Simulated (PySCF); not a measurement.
# Hexatriene (C6H8): electronic excitations at several levels of theory, part 2 of 2

PySCF 2.14.0. Atoms count from 0. The steps go on from the part before.

## (6) TDDFT and polarisability: PBE0/6-31G*

What the job is given:

```
{"job": {"kind": "uv", "xc": "PBE0", "basis": "6-31G*"}, "charge": 0, "multiplicity": 1}
C      3.063363     0.070916    -0.394888
C      1.873030     0.054621     0.225549
C      0.596820     0.005607    -0.454406
C     -0.599311    -0.011606     0.174661
C     -1.875600    -0.061129    -0.505037
C     -3.066696    -0.077818     0.114021
H      3.134798     0.047659    -1.486792
H      3.999873     0.108968     0.165838
H      1.840735     0.079708     1.321588
H      0.618463    -0.018844    -1.551167
H     -0.620928     0.013031     1.271393
H     -1.842682    -0.085689    -1.601067
H     -3.138416    -0.054001     1.205872
H     -4.002881    -0.115263    -0.447324
```

Method: TDDFT PBE0/6-31G*, vertical, gas phase, core orbitals frozen in the response.

What it wrote:

```text
coarse grid: 11480 points
cycle   1  E = -233.1111358665  dE =  5.869e-01  |g| = 3.622e-01  |ddm| = 3.403e+00
cycle   2  E = -233.1222548179  dE = -1.112e-02  |g| = 3.112e-01  |ddm| = 7.310e-01
cycle   3  E = -233.1498356012  dE = -2.758e-02  |g| = 1.584e-02  |ddm| = 3.584e-01
cycle   4  E = -233.1498301626  dE =  5.439e-06  |g| = 1.741e-02  |ddm| = 2.744e-02
cycle   5  E = -233.1499058250  dE = -7.566e-05  |g| = 3.484e-03  |ddm| = 1.667e-02
cycle   6  E = -233.1499089559  dE = -3.131e-06  |g| = 9.455e-04  |ddm| = 4.185e-03
final grid: 110224 points
cycle   7  E = -233.0962709278  dE = -2.606e-05  |g| = 6.800e-03  |ddm| = 2.080e-02
cycle   8  E = -233.0962736784  dE = -2.751e-06  |g| = 6.219e-03  |ddm| = 1.373e-02
cycle   9  E = -233.0962844612  dE = -1.078e-05  |g| = 4.827e-04  |ddm| = 6.337e-03
cycle  10  E = -233.0962845164  dE = -5.511e-08  |g| = 1.818e-04  |ddm| = 6.587e-04
cycle  11  E = -233.0962845249  dE = -8.503e-09  |g| = 6.721e-05  |ddm| = 2.303e-04
cycle  12  E = -233.0962845260  dE = -1.142e-09  |g| = 9.144e-06  |ddm| = 5.860e-05
cycle  13  E = -233.0962845260  dE = -2.103e-11  |g| = 7.377e-07  |ddm| = 1.191e-05
converged SCF energy = -233.0962845260

Static polarisability (au): isotropic 77.973, principal 22.394 55.887 155.637

Singlet excitations
state   eV       nm        f      main configurations
  1   4.9365    251.2   1.06635   H->L 0.99
  2   6.0743    204.1   0.00000   H-1->L 0.62, H->L+1 0.37
  3   6.9914    177.3   0.00000   H-3->L 0.98
  4   7.3621    168.4   0.00019   H-2->L 0.64, H->L+3 0.35
  5   7.3932    167.7   0.00000   H->L+1 0.61, H-1->L 0.36
  6   7.4663    166.1   0.00028   H-4->L 0.97
  7   7.5771    163.6   0.00000   H->L+2 0.98
  8   7.7835    159.3   0.00000   H-5->L 0.97
  9   8.3597    148.3   0.00000   H->L+4 0.96
 10   8.4237    147.2   0.00678   H->L+3 0.57, H-2->L 0.28, H-1->L+1 0.14

Triplet excitations (Tamm-Dancoff, eV): 2.4257 4.1658 5.3922 5.9830
```

Wall time 17 s (1 thread of Arm Neoverse N1, shared host); peak memory 0.52 GiB.

In short: HOMO -5.94 eV, LUMO -1.10 eV; lowest singlet 4.94 eV.

## (7) TDDFT and polarisability: PBE0/def2-SVP

Same as in step 6 but for these lines:

```diff
@@ -1,2 +1,2 @@
-{"job": {"kind": "uv", "xc": "PBE0", "basis": "6-31G*"}, "charge": 0, "multiplicity": 1}
+{"job": {"kind": "uv", "xc": "PBE0", "basis": "def2-SVP"}, "charge": 0, "multiplicity": 1}
 C      3.063363     0.070916    -0.394888
```

Method: TDDFT PBE0/def2-SVP, vertical, gas phase, core orbitals frozen in the response.

What it wrote:

```text
coarse grid: 11480 points
cycle   1  E = -232.8711735088  dE =  5.298e-01  |g| = 3.140e-01  |ddm| = 3.904e+00
cycle   2  E = -232.8798113685  dE = -8.638e-03  |g| = 2.744e-01  |ddm| = 6.941e-01
cycle   3  E = -232.9014835650  dE = -2.167e-02  |g| = 1.311e-02  |ddm| = 3.139e-01
cycle   4  E = -232.9015050181  dE = -2.145e-05  |g| = 1.123e-02  |ddm| = 2.301e-02
cycle   5  E = -232.9015346075  dE = -2.959e-05  |g| = 2.626e-03  |ddm| = 1.084e-02
cycle   6  E = -232.9015362094  dE = -1.602e-06  |g| = 1.015e-03  |ddm| = 3.555e-03
final grid: 110224 points
cycle   7  E = -232.9374108488  dE = -2.279e-05  |g| = 6.330e-03  |ddm| = 3.093e-02
cycle   8  E = -232.9374123014  dE = -1.453e-06  |g| = 6.030e-03  |ddm| = 1.284e-02
cycle   9  E = -232.9374223538  dE = -1.005e-05  |g| = 8.105e-04  |ddm| = 6.190e-03
cycle  10  E = -232.9374225393  dE = -1.856e-07  |g| = 1.229e-04  |ddm| = 9.926e-04
cycle  11  E = -232.9374225430  dE = -3.636e-09  |g| = 5.192e-05  |ddm| = 1.757e-04
cycle  12  E = -232.9374225436  dE = -6.575e-10  |g| = 6.568e-06  |ddm| = 4.884e-05
converged SCF energy = -232.9374225436

Static polarisability (au): isotropic 82.491, principal 30.262 57.651 159.560

Singlet excitations
state   eV       nm        f      main configurations
  1   4.8865    253.7   1.08264   H->L 0.99
  2   6.0227    205.9   0.00000   H-1->L 0.61, H->L+1 0.39
  3   6.8296    181.5   0.00000   H-2->L 0.93
  4   6.9799    177.6   0.00000   H->L+2 0.94
  5   7.2574    170.8   0.00016   H-3->L 0.56, H->L+3 0.44
  6   7.2885    170.1   0.00033   H-4->L 0.88
  7   7.2892    170.1   0.00003   H->L+1 0.54, H-1->L 0.34, H-4->L 0.08
  8   7.6894    161.2   0.00000   H-5->L 0.74, H->L+4 0.23
  9   7.7392    160.2   0.00000   H->L+4 0.74, H-5->L 0.23
 10   7.8047    158.9   0.00098   H->L+5 0.94

Triplet excitations (Tamm-Dancoff, eV): 2.4252 4.1559 5.3545 5.9280
```

Wall time 21 s (1 thread of Arm Neoverse N1, shared host); peak memory 0.61 GiB.

In short: HOMO -6.18 eV, LUMO -1.37 eV; lowest singlet 4.89 eV.

## (8) TDDFT and polarisability: PBE0/def2-TZVP

Same as in step 7 but for these lines:

```diff
@@ -1,2 +1,2 @@
-{"job": {"kind": "uv", "xc": "PBE0", "basis": "def2-SVP"}, "charge": 0, "multiplicity": 1}
+{"job": {"kind": "uv", "xc": "PBE0", "basis": "def2-TZVP"}, "charge": 0, "multiplicity": 1}
 C      3.063363     0.070916    -0.394888
```

Level: TDDFT PBE0/def2-TZVP, vertical, gas phase, core orbitals frozen in the response.

What it wrote:

```text
coarse grid: 11480 points
cycle   1  E = -233.1616754160  dE =  5.724e-01  |g| = 3.708e-01  |ddm| = 2.774e+00
cycle   2  E = -233.1675716005  dE = -5.896e-03  |g| = 3.471e-01  |ddm| = 5.662e-01
cycle   3  E = -233.2003404207  dE = -3.277e-02  |g| = 2.119e-02  |ddm| = 3.139e-01
cycle   4  E = -233.2003233873  dE =  1.703e-05  |g| = 2.362e-02  |ddm| = 3.273e-02
cycle   5  E = -233.2004609623  dE = -1.376e-04  |g| = 4.172e-03  |ddm| = 1.801e-02
cycle   6  E = -233.2004650970  dE = -4.135e-06  |g| = 1.368e-03  |ddm| = 4.001e-03
final grid: 110224 points
cycle   7  E = -233.1856772206  dE = -5.515e-05  |g| = 7.201e-03  |ddm| = 8.577e-02
cycle   8  E = -233.1856772419  dE = -2.127e-08  |g| = 7.110e-03  |ddm| = 1.180e-02
cycle   9  E = -233.1856901808  dE = -1.294e-05  |g| = 9.260e-04  |ddm| = 5.370e-03
cycle  10  E = -233.1856903707  dE = -1.900e-07  |g| = 3.805e-04  |ddm| = 9.479e-04
cycle  11  E = -233.1856904103  dE = -3.955e-08  |g| = 9.440e-05  |ddm| = 3.596e-04
cycle  12  E = -233.1856904124  dE = -2.081e-09  |g| = 1.480e-05  |ddm| = 6.882e-05
cycle  13  E = -233.1856904124  dE = -5.349e-11  |g| = 1.719e-06  |ddm| = 1.700e-05
converged SCF energy = -233.1856904124

Static polarisability (au): isotropic 91.436, principal 42.931 62.322 169.054

Singlet excitations
state   eV       nm        f      main configurations
  1   4.7583    260.6   1.08001   H->L 0.98
  2   5.9348    208.9   0.00000   H-1->L 0.55, H->L+1 0.44
  3   6.6096    187.6   0.00000   H->L+2 0.97
  4   6.7898    182.6   0.00000   H-2->L 0.96
  5   6.8481    181.0   0.00046   H->L+3 0.79, H-3->L 0.21
  6   7.0088    176.9   0.00000   H->L+1 0.53, H-1->L 0.42
  7   7.2384    171.3   0.00035   H-4->L 0.95
  8   7.2721    170.5   0.00000   H->L+4 0.97
  9   7.3694    168.2   0.00346   H->L+5 0.95
 10   7.6349    162.4   0.00000   H-5->L 0.97

Triplet excitations (Tamm-Dancoff, eV): 2.4316 4.1459 5.2647 5.8044
```

Wall time 55 s (1 thread of Arm Neoverse N1, shared host); peak memory 0.87 GiB.

This run: HOMO -6.24 eV, LUMO -1.46 eV; lowest singlet 4.76 eV.

## (9) Run by run: electronic excitations

Excitations and ground-state properties, with basis size and wall time:

```csv
run,lowest singlet (eV),brightest (eV),f,gap (eV),α (Å³),μ (D),functions,time
CAM-B3LYP/def2-SVPD,4.91,4.91,1.128,6.98,13.69,0.00,184,1.8 min
wB97X-D/def2-SVPD,4.91,4.91,1.131,8.12,13.74,0.00,184,74 s
LC-wPBE/def2-SVPD,5.13,5.13,1.158,9.28,13.15,0.00,184,95 s
PBE0/6-31G*,4.94,4.94,1.066,4.85,11.55,0.00,100,17 s
PBE0/def2-SVP,4.89,4.89,1.083,4.82,12.22,0.00,124,21 s
PBE0/def2-TZVP,4.76,4.76,1.080,4.77,13.55,0.00,234,55 s
```

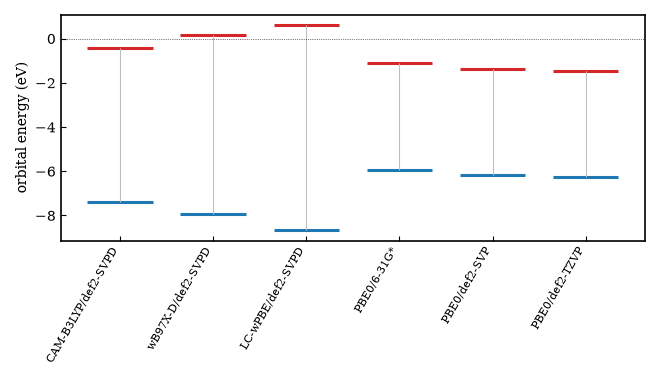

HOMO (blue) and LUMO (red) run by run.

## (10) Results

What follows sums up all 2 parts.

```
                            quantity                                             value
                         point group                                               C2h
rotational constants (main isotopes)                             26.50, 1.34, 1.27 GHz
lowest singlet (CAM-B3LYP/def2-SVPD)                       4.91 eV (253 nm), f = 1.128
                      lowest triplet                                           2.51 eV
   vertical electron affinity (ΔSCF)  -0.21 eV (unbound: the value hangs on the basis)
         range of the lowest singlet                                   4.76 to 5.13 eV
```

What this shows: Single values in the summary come from the first run of each kind that ended normally (CAM-B3LYP/def2-SVPD), which need not be the best level. The start was shaken at random, so part of the energy gained undoes that. Over 10 steps the energy fell by 1.422 eV; of the close pairs, C2–C3 changed most, 1.210 to 1.352 Å. The lowest singlet, at 4.91 eV, is HOMO→LUMO 0.98 and is bright. The lowest triplet lies 2.39 eV below the lowest singlet (triplets in Tamm-Dancoff, singlets in full TDDFT). The lowest singlet runs from 4.76 eV (PBE0/def2-TZVP) to 5.13 eV (LC-wPBE/def2-SVPD), while the orbital gap spans 4.77 to 9.28 eV. The lowest state need not be the same one in every run.
